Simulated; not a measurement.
# Electrostatic potential of MoSi₂P₄ monolayer

MoSi₂P₄ monolayer between vacuum on both sides (PBE-D3(BJ), 18 × 18 k-points in the plane). The curve is the electrostatic potential energy of an electron, averaged over planes parallel to the surface; zero is the valence edge.

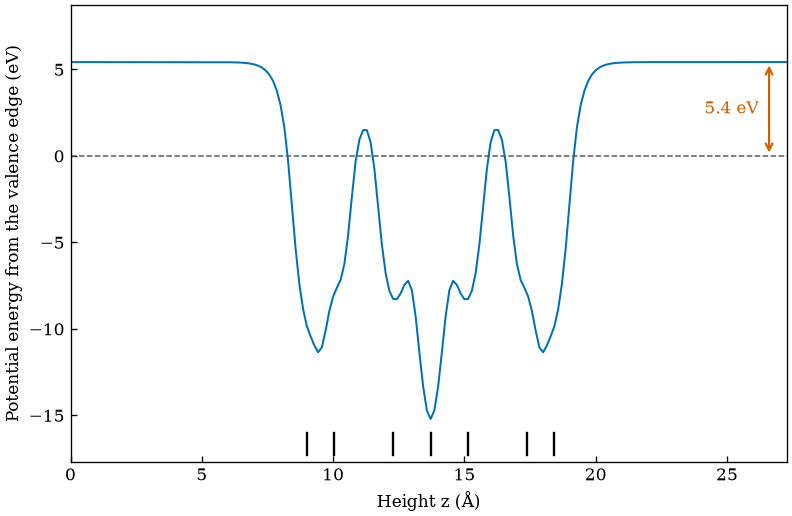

Away from the layers the potential is flat, and its height above the valence edge is the ionisation energy: 5.4 eV on both faces. The ticks at the foot mark the seven atomic layers, 9.4 Å from the first to the last. Near the atoms the curve depends on how their cores are smoothed; only its flat parts count here. PBE puts the valence edge too high as a rule, so measured ionisation energies tend to be larger. Whether such a sheet can be made isn't tested here.

Values given without a source come from calculations.

Cost of the run (SCF, bands and DOS, PBE-D3(BJ), Si2MoP4, 7 atoms, k-mesh 18×18×1, cutoff 420 eV): 27 s of wall time on 2 threads of Arm Neoverse V2, shared host.
